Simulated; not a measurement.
# Au: a changed input and its effect

System: Au (Fm-3m, 1 atom in the cell).
Method of the first run: DFT LDA, scalar-relativistic, plane waves, PAW, no spin polarisation.

Text and figures count atoms from 1; the logs count them from 0 in places.

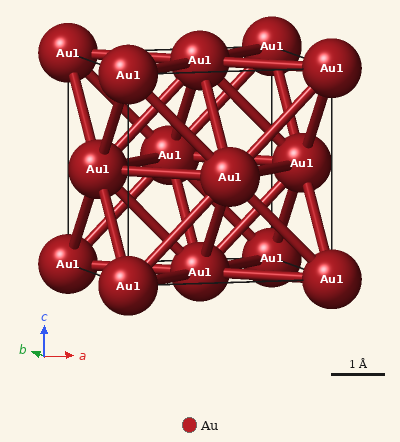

**Figure 1.** The structure as given in the input (ball-and-stick view of the cell 4 times as large as that of the calculation, set on its symmetry axes, seen slightly off an axis; atoms are numbered from 1 in the order of the input). Near neighbours in the crystal (not all of them lie inside the picture): Au has 12 Au at 2.88 Å.

**Input file, the first run**
```yaml
crystal:
  lattice:
    - [0.0, 2.04, 2.04]
    - [2.04, 0.0, 2.04]
    - [2.04, 2.04, 0.0]
  atoms:
    - { symbol: Au, position: [0.0, 0.0, 0.0] }
basis:
  ecutwfc: 600
  ecutrho_ratio: 5
kpoints:
  mp_grid: { grid: [18, 18, 18] }
hamiltonian:
  xc: lda
scf:
  occupations: { method: gaussian, width: 0.05 }
output:
  forces: true
  stress: true
  eigenvalues: true
```

Hardware: 4 threads of an Arm (aarch64) CPU, shared host.

**Output, shortened to warnings, some set-up lines, iterations and results (the first run)**
```
Basis set: ecut = 600 eV, 537 PW (Γ)
Symmetry: 48 space group operations
k-points: 195 of 5832
Initial density: superposition of atomic densities (neutral atoms: chi_scale 0, normalization atom), corrected by the library's trained network
[...]
SCF iter   1: F=—  HF=-12864.952178 eV  |F-HF|=—  |Δ(HF+E_count)|=         —  Δρ=7.94e-3  dr2=6.71e-3  ethr=1.77e-3  ⟨swp⟩=4.9  Hψ=14151  notcnv=0
SCF iter   2: F=—  HF=-12864.950610 eV  |F-HF|=—  |Δ(HF+E_count)|=   1.57e-3  Δρ=3.79e-3  dr2=1.25e-3  ethr=3.53e-5  ⟨swp⟩=1.4  Hψ=4360  notcnv=0
SCF iter   3: F=—  HF=-12864.950177 eV  |F-HF|=—  |Δ(HF+E_count)|=   4.33e-4  Δρ=3.67e-4  dr2=5.39e-6  ethr=6.60e-6  ⟨swp⟩=2.5  Hψ=3660  notcnv=0
SCF iter   4: F=—  HF=-12864.950178 eV  |F-HF|=—  |Δ(HF+E_count)|=   1.19e-6  Δρ=5.32e-5  dr2=4.56e-7  ethr=2.84e-8  ⟨swp⟩=2.1  Hψ=3895  notcnv=0
SCF iter   5: F=-12864.950178 eV  HF=-12864.950178 eV  |F-HF|=1.83e-9  |Δ(HF+E_count)|=   2.85e-8  Δρ=5.89e-6  dr2=2.94e-9  ethr=2.40e-9  ⟨swp⟩=2.0  Hψ=4432  notcnv=0
SCF iter   6: F=-12864.950178 eV  HF=-12864.950178 eV  |F-HF|=5.46e-12  |Δ(HF+E_count)|=  4.29e-10  Δρ=2.39e-7  dr2=3.98e-12  ethr=1.55e-11  ⟨swp⟩=2.7  Hψ=9222  notcnv=0
SCF 1 converged in 6 iterations: F = -12864.950178 eV  dr2 = 3.98e-12
SCF converged after 6 iterations
Free energy (F): -12864.950178 eV
Harris-Foulkes:  -12864.950178 eV  (|F-HF|=5.46e-12)
Internal energy: -12864.949677 eV  (E = F + TS)
E sigma→0 (E₀):  -12864.949928 eV
Entropy (-TS):   -0.000501 eV (-0.501 meV/atom)
Fermi energy:    20.323551 eV
--- Per-component energies (eV) ---
  E_band       = -212.733050
  E_kinetic    = 605.080521
  E_local      = -1704.864471  (includes V_loc(G=0)·N_el)
  E_nonlocal   = 81.291607
  E_hartree    = 723.906359
  E_xc         = -226.751428
  E_vxc        = -275.065793  (∫ρ·V_xc dr)
  E_paw        = -9423.380110  (= ΣΔE_a)
  E_vpaw       = -366.987785  (= ΣTr[D̂ρ^β])
  E_aug_tail   = 0.000057  (compensation charges beyond the density's cutoff)
  E_ewald      = -2920.754930
  E_core_change = 0.522718  (= ΣΔE_core)
  E_smearing   = -0.000501  (= −TS)
  E_closure    = 0.000000  (closes the sum)
  Σ components = -12864.950178   (vs F -12864.950178, Δ=0.00e0)
--- Forces (eV/Å), atoms counted from 1 ---
  atom   1  Au     0.00000000    -0.00000000     0.00000000
  max |Σ_I F_I| component: 6.57e-31 eV/Å
--- Stress (GPa, compression-positive) ---
       -4.229901       0.000000      -0.000000
        0.000000      -4.229901      -0.000000
        0.000000       0.000000      -4.229901
  P = ⅓ Tr σ = -4.2299 GPa (-42.299 kbar)
```

The input of the second run differs as follows (lines with − go, lines with + come):
```diff
-    - [0.0, 2.04, 2.04]
-    - [2.04, 0.0, 2.04]
-    - [2.04, 2.04, 0.0]
+    - [0.0, 2.0206413266, 2.0206413266]
+    - [2.0206413266, 0.0, 2.0206413266]
+    - [2.0206413266, 2.0206413266, 0.0]
```

Predict how the results change.

With the same functional and potentials, the second run lies 5.1 meV per atom lower. The pressure goes from −4.23 to 1.02 GPa. The volume per atom goes from 16.98 to 16.50 Å³. The cell is scaled evenly with the atoms at fixed fractional positions, so −ΔP/Δ ln V estimates the bulk modulus midway between the two volumes: about 180 GPa. The number of SCF iterations is the same.

**Output, shortened to warnings, some set-up lines, iterations and results (the second run)**
```
Basis set: ecut = 600 eV, 537 PW (Γ)
Symmetry: 48 space group operations
k-points: 195 of 5832
Initial density: superposition of atomic densities (neutral atoms: chi_scale 0, normalization atom), corrected by the library's trained network
[...]
SCF iter   1: F=—  HF=-12864.957139 eV  |F-HF|=—  |Δ(HF+E_count)|=         —  Δρ=7.90e-3  dr2=6.26e-3  ethr=1.77e-3  ⟨swp⟩=4.9  Hψ=14142  notcnv=0
SCF iter   2: F=—  HF=-12864.955650 eV  |F-HF|=—  |Δ(HF+E_count)|=   1.49e-3  Δρ=3.81e-3  dr2=1.21e-3  ethr=3.30e-5  ⟨swp⟩=1.3  Hψ=4353  notcnv=0
SCF iter   3: F=—  HF=-12864.955229 eV  |F-HF|=—  |Δ(HF+E_count)|=   4.22e-4  Δρ=3.47e-4  dr2=4.65e-6  ethr=6.37e-6  ⟨swp⟩=2.5  Hψ=3630  notcnv=0
SCF iter   4: F=—  HF=-12864.955233 eV  |F-HF|=—  |Δ(HF+E_count)|=   3.68e-6  Δρ=5.18e-5  dr2=4.08e-7  ethr=2.45e-8  ⟨swp⟩=2.0  Hψ=3891  notcnv=0
SCF iter   5: F=-12864.955233 eV  HF=-12864.955233 eV  |F-HF|=2.37e-9  |Δ(HF+E_count)|=   3.22e-8  Δρ=6.12e-6  dr2=3.50e-9  ethr=2.15e-9  ⟨swp⟩=2.0  Hψ=4500  notcnv=0
SCF iter   6: F=-12864.955233 eV  HF=-12864.955233 eV  |F-HF|=3.64e-12  |Δ(HF+E_count)|=  6.98e-10  Δρ=1.87e-7  dr2=9.64e-13  ethr=1.84e-11  ⟨swp⟩=3.0  Hψ=8961  notcnv=0
SCF 1 converged in 6 iterations: F = -12864.955233 eV  dr2 = 9.64e-13
SCF converged after 6 iterations
Free energy (F): -12864.955233 eV
Harris-Foulkes:  -12864.955233 eV  (|F-HF|=3.64e-12)
Internal energy: -12864.954754 eV  (E = F + TS)
E sigma→0 (E₀):  -12864.954993 eV
Entropy (-TS):   -0.000479 eV (-0.479 meV/atom)
Fermi energy:    21.144228 eV
--- Per-component energies (eV) ---
  E_band       = -199.745828
  E_kinetic    = 605.800647
  E_local      = -1662.269592  (includes V_loc(G=0)·N_el)
  E_nonlocal   = 81.234267
  E_hartree    = 709.004553
  E_xc         = -227.126030
  E_vxc        = -275.556356  (∫ρ·V_xc dr)
  E_paw        = -9423.384271  (= ΣΔE_a)
  E_vpaw       = -366.963960  (= ΣTr[D̂ρ^β])
  E_aug_tail   = 0.000059  (compensation charges beyond the density's cutoff)
  E_ewald      = -2948.737105
  E_core_change = 0.522718  (= ΣΔE_core)
  E_smearing   = -0.000479  (= −TS)
  E_closure    = -0.000000  (closes the sum)
  Σ components = -12864.955233   (vs F -12864.955233, Δ=0.00e0)
--- Forces (eV/Å), atoms counted from 1 ---
  atom   1  Au     0.00000000    -0.00000000    -0.00000000
  max |Σ_I F_I| component: 4.93e-31 eV/Å
--- Stress (GPa, compression-positive) ---
        1.019655       0.000000       0.000000
       -0.000000       1.019655       0.000000
        0.000000      -0.000000       1.019655
  P = ⅓ Tr σ = 1.0197 GPa (10.197 kbar)
```

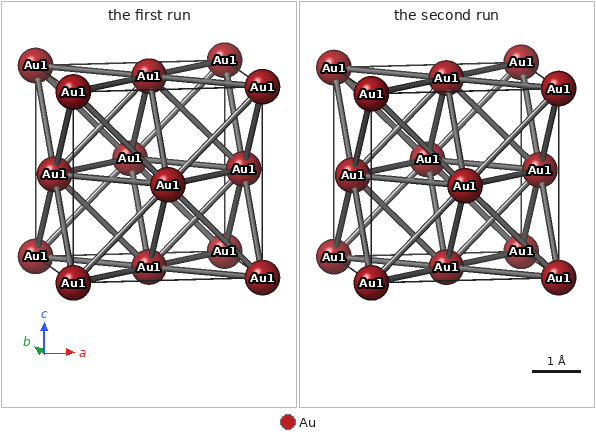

**Figure 2.** The two input geometries at one scale (ball-and-stick view of the cell 4 times as large as that of the calculation, set on its symmetry axes, seen slightly off an axis). The atoms keep their places relative to the cell (all moves are under 0.005 Å). The drawn cell changes as follows: a = b = c 4.080 → 4.041 Å (−0.9 %); the volume changes by −2.8 %. Among the contacts that change: Au1–Au1 2.885 → 2.858 Å.

**The two runs side by side**

| quantity | the first run | the second run |
| --- | --- | --- |
| outcome | converged | converged |
| free energy per atom (eV) | −12864.9502 | −12864.9552 |
| energy per atom, smearing taken to zero (eV) | −12864.9499 | −12864.9550 |
| pressure (GPa) | −4.23 | 1.02 |
| volume per atom (Å³) | 16.98 | 16.50 |
| largest force (eV/Å) | 0.000 | 0.000 |
| SCF iterations | 6 | 6 |
| irreducible k-points | 195 | 195 |
| plane waves at Γ | 537 | 537 |
| wall time (shared host) | 1.7 s | 1.7 s |

For both runs: Spin–orbit coupling is left out, which matters for Au.
